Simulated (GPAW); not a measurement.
# MnPt₃: crystal density minus free atoms

MnPt₃ in the cubic space group Pm3̄m, with a = 3.931 Å. Plotted is the PBE density from GPAW (a 450 eV cutoff and 6 × 6 × 6 k-points) minus the superposed densities of free spherical atoms, in a plane that holds the shortest Pt–Pt distance. The cell and the atoms were relaxed with PBE first. The run is spin-polarised and started ferromagnetic. Orange marks more electrons than in the free atoms, purple fewer; grey discs hide the 0.65 Å about each nucleus in or near the plane. Values under −0.11 e/Å³, found near nuclei, share the last colour.

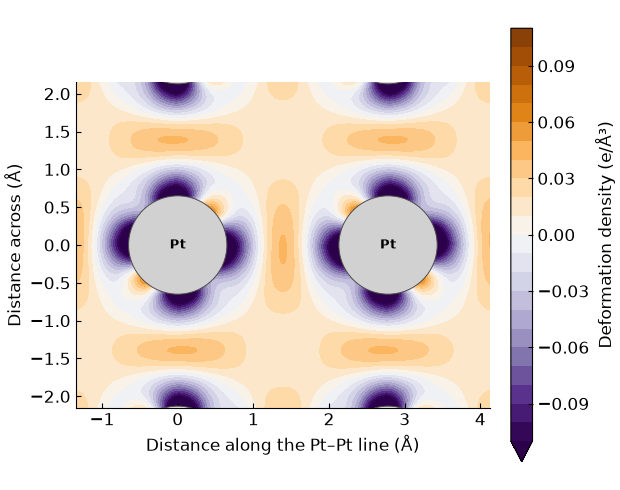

The two atoms are 2.78 Å apart, and the deformation density between them is highest about halfway, at 0.049 e/Å³. There is no strong ridge between the nuclei, as is usual for metals, whose bonding electrons are spread over the whole crystal. In the whole cell, more than half an ångström from the nuclei, the deformation density runs from −0.243 to 0.127 e/Å³. Whether MnPt₃ takes this structure at room conditions isn't tested here.

Unless a measurement is named, the values are calculated.

Cost of the run (GPAW, SCF and density, PBE, spin-polarised, MnPt3, 4 atoms, k-mesh 6×6×6, cutoff 450 eV): 33 s of wall time on 4 MPI ranks of Arm Neoverse N1, shared host.
